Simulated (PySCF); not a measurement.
## C$_{2}$H$_{3}$F$_{3}$: geometry relaxation

System: C$_{2}$H$_{3}$F$_{3}$.
Method: PBE0-D3(BJ)/def2-SVP geometry optimisation, gas phase (PySCF 2.14.0).

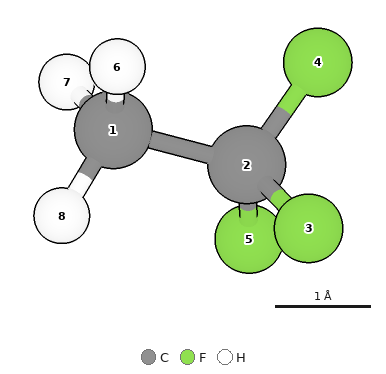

**Figure 1.** The input geometry (ball-and-stick view, seen at a tilt; atoms are numbered from 1 in the order of the input).

Key numbers

- outcome: converged
- total energy: −376.908936 hartree
- dipole moment: 2.17 D
- point group: C3v
- hardware: 1 CPU thread, shared host
- wall time: 12 s
- peak memory: 0.39 GiB

The input
```
{"job": {"xc": "PBE0", "basis": "def2-SVP", "d3": "d3bj", "grid": 1, "kind": "geom"}, "charge": 0, "multiplicity": 1}
C      0.733154    -0.056259     0.864494
C      1.764699    -0.391306    -0.182618
F      1.467472    -1.517431    -0.849357
F      2.986181    -0.571779     0.342898
F      1.887844     0.575050    -1.105760
H      0.706549    -0.851843     1.604177
H      1.003057     0.882333     1.340850
H     -0.238428     0.037096     0.386887
```

The first line tells a small driver script what to run in PySCF; the rest is the geometry in Å.

Run as:
```bash
OMP_NUM_THREADS=1 python <driver script> task.json out
```

The program's output
```
step   0  E = -376.90835010  max force = 0.010867
step   1  E = -376.90387370  max force = 0.017229
step   2  E = -376.90757984  max force = 0.008902
step   3  E = -376.90881872  max force = 0.002897
step   4  E = -376.90892825  max force = 0.001337
step   5  E = -376.90893561  max force = 0.000417
optimisation converged
```

Trajectory as extended XYZ (Å, eV, eV/Å), 6 frames, from step=0 to step=5
```
8
Properties=species:S:1:pos:R:3:forces:R:3 step=0 energy=-10256.19861
C     0.7331   -0.0563    0.8645    0.5438  -0.1735  -0.5588
C     1.7647   -0.3913   -0.1826    0.3190  -0.1063  -0.3304
F     1.4675   -1.5174   -0.8494   -0.1445   0.1177   0.2162
F     2.9862   -0.5718    0.3429   -0.2221   0.0658   0.1505
F     1.8878    0.5750   -1.1058   -0.1893  -0.0019   0.2167
H     0.7066   -0.8518    1.6042   -0.0339  -0.2643   0.2604
H     1.0031    0.8823    1.3409    0.0719   0.3163   0.1835
H    -0.2384    0.0371    0.3869   -0.3449   0.0462  -0.1382
8
Properties=species:S:1:pos:R:3:forces:R:3 step=1 energy=-10256.07680
C     0.7454   -0.8184    0.2635   -0.3515   0.3606   0.6273
C     1.8248    0.2232    0.2502   -0.8860   0.3697   0.8857
F     2.8076    0.0600   -0.6069    0.3169  -0.1280  -0.3302
F     2.3428    0.3118    1.4913    0.3669  -0.1468  -0.2598
F     1.2464    1.4195    0.0228    0.3090  -0.0129  -0.3821
H     1.0826   -1.8082    0.5837    0.2525  -0.0415  -0.0696
H     0.0941   -0.4001    1.0559   -0.1575  -0.4831  -0.2510
H     0.1672   -0.8835   -0.6619    0.1496   0.0820  -0.2203
8
Properties=species:S:1:pos:R:3:forces:R:3 step=2 energy=-10256.17765
C     0.7300   -0.8093    0.2830   -0.1598   0.3301   0.3822
C     1.8087    0.2384    0.2719   -0.3158   0.3259   0.4578
F     2.7743    0.0281   -0.6065    0.2339  -0.2473  -0.3563
F     2.3866    0.3267    1.4843   -0.0782  -0.0426  -0.1847
F     1.2843    1.4489    0.0013    0.0761  -0.2108   0.0138
H     1.1128   -1.7923    0.5807    0.1501   0.0003  -0.1319
H     0.0202   -0.4749    1.0551   -0.0613  -0.1443  -0.0680
H     0.1940   -0.8614   -0.6713    0.1551  -0.0113  -0.1128
8
Properties=species:S:1:pos:R:3:forces:R:3 step=3 energy=-10256.21136
C     0.7191   -0.7881    0.3069   -0.0909  -0.0615   0.0102
C     1.7973    0.2481    0.2877   -0.1490   0.0636   0.1485
F     2.7350   -0.0328   -0.6219    0.0232   0.0494   0.0320
F     2.4008    0.3362    1.4809    0.0468   0.0613  -0.1216
F     1.3006    1.4586   -0.0026    0.1336  -0.0519   0.0046
H     1.1558   -1.7602    0.5684   -0.0212  -0.0306  -0.0906
H    -0.0366   -0.5269    1.0580    0.0233   0.0571   0.0247
H     0.2389   -0.8307   -0.6788    0.0342  -0.0875  -0.0078
8
Properties=species:S:1:pos:R:3:forces:R:3 step=4 energy=-10256.21434
C     0.7149   -0.7900    0.3083   -0.0164   0.0160   0.0289
C     1.7939    0.2494    0.2917    0.0301   0.0688   0.0242
F     2.7326   -0.0317   -0.6180    0.0160  -0.0289  -0.0283
F     2.4069    0.3456    1.4771   -0.0106  -0.0295   0.0132
F     1.3097    1.4619   -0.0008   -0.0314  -0.0108  -0.0177
H     1.1523   -1.7644    0.5596   -0.0069  -0.0094  -0.0235
H    -0.0398   -0.5270    1.0603    0.0099   0.0145   0.0049
H     0.2404   -0.8395   -0.6797    0.0093  -0.0206  -0.0016
8
Properties=species:S:1:pos:R:3:forces:R:3 step=5 energy=-10256.21454
C     0.7154   -0.7896    0.3085   -0.0099   0.0154   0.0214
C     1.7945    0.2504    0.2920    0.0012  -0.0039  -0.0029
F     2.7337   -0.0311   -0.6179    0.0088  -0.0061  -0.0093
F     2.4060    0.3439    1.4784   -0.0105   0.0078  -0.0081
F     1.3072    1.4614   -0.0021    0.0054  -0.0104   0.0063
H     1.1509   -1.7655    0.5574    0.0017  -0.0009  -0.0049
H    -0.0373   -0.5238    1.0615    0.0014  -0.0006  -0.0004
H     0.2406   -0.8413   -0.6793    0.0020  -0.0013  -0.0021
```

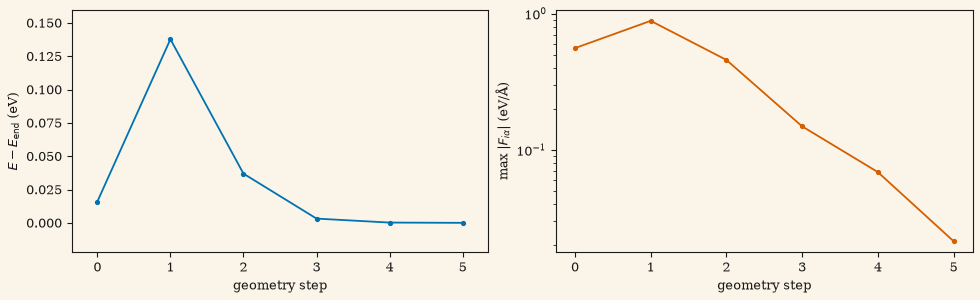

**Figure 2.** Progress of the relaxation, step by step (steps are counted from 0).

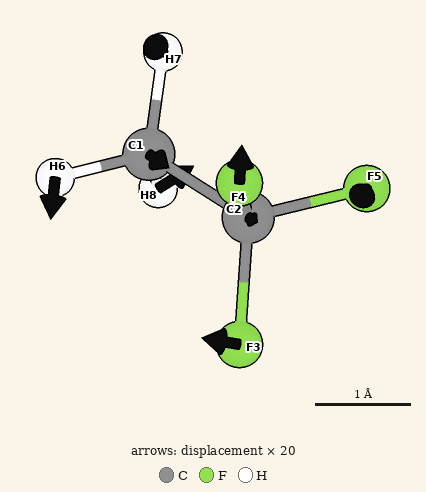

**Figure 3.** The starting structure with the displacements as black arrows, magnified 20 times (ball-and-stick view, seen at a tilt). The two geometries are laid on each other by the best rigid fit. The largest moves after the best rigid fit, 0.024 Å, are those of H7 and H8. Largest moves by element: H 0.024 Å, F 0.022 Å, C 0.016 Å. Among the contacts that change: C1–H6 1.087 → 1.097 Å, C1–C2 1.508 → 1.499 Å, C2–F3 1.342 → 1.338 Å. Over 5 geometry steps the energy falls by 0.016 eV. The largest force component goes from 0.56 to 0.021 eV/Å. (Atoms are counted from 1 in the order of the input.)

Hardware used: one thread of Arm Neoverse V1. The machine was shared with other jobs.
